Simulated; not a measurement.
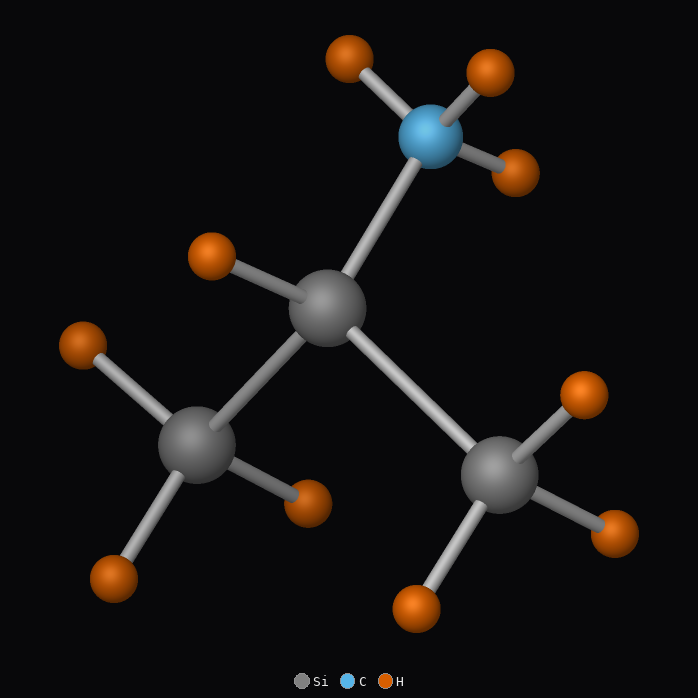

A ball-and-stick model of a molecule. Every bond is drawn as one stick, whatever its order.

The computed structure is the end point of a PBE0-D4/def2-TZVP optimisation.

Describe the molecule.

It has 14 atoms: 1 carbon, 10 hydrogen and 3 silicon (CH₁₀Si₃). The point group is Cs. Coordination: 3 Si tetrahedral; 1 C tetrahedral.

The PBE0-D4/def2-TZVP relaxation behind this took 18 s (wall time) on one NVIDIA H100 GPU, with 4 threads of AMD EPYC 7R13. Shared host and GPU; development build.
